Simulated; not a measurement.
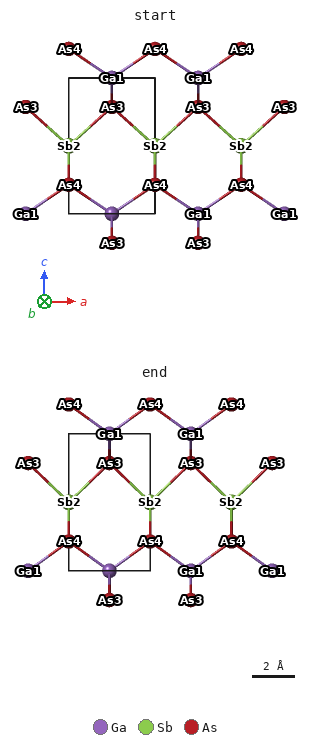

The structure of crystalline GaSbAs2 (a generated structure, set up in P-4m2) before (top) and after (bottom) a relaxation, at one scale.

Style: ball-and-stick. Shown: the cell of the calculation, repeated 2 × 1 × 1 with one cell outlined, along the b axis.

Case: relaxed at 5 GPa.

Level of theory: DFT PBE, scalar-relativistic, plane waves, PAW. (plane-wave cutoff 420 eV; k-point mesh 10 × 10 × 6; occupations fermi dirac; smearing width 0.15 eV; target pressure 5 GPa; no spin polarisation; cell and atoms relaxed; force threshold 0.001 eV/Å; at most 60 steps)

### What changed between the two?

After 5 accepted moves (6 points after the start) the energy has risen by 42.1 meV per atom. With the target pressure of 5 GPa, the enthalpy E + pV changes by −50.0 meV per atom. The largest force component goes from 0.00035 to 0.00015 eV/Å. Pressure: −0.01 GPa at the start and 5.00 GPa at the end. At 1 point the geometry stayed and the basis and grid were re-selected for the new cell (energy shift of 0.5 meV per atom at most each time). The atoms keep their places relative to the cell (all moves are under 0.005 Å). Cell: a = b 4.189 → 3.952 Å (−5.6 %), c 6.600 → 6.657 Å (+0.9 %). Volume −10.2 %. Some distances before and after: Ga1–As3 2.525 → 2.435 Å, Sb2–As3 2.821 → 2.745 Å. Among the angles between lasting bonds that change: Sb2–As4–Sb2 95.9° → 92.1°, As3–Sb2–As3 95.9° → 92.1°, As3–Ga1–As3 112.1° → 108.5°. The space group stays P-4m2 (No. 115).

Run time: the PBE cell relaxation behind this (4 atoms in its input) took 91 s of wall time on 2 threads of Intel Xeon Platinum 8488C (Sapphire Rapids), with a peak memory of 0.63 GiB. Command: `dft run input.yaml --threads 2 --pin off --max-ram 6144MiB --backend cpu --events-out ev --progress --plain --runs-dir out`. The host was shared, and the program was a development build.
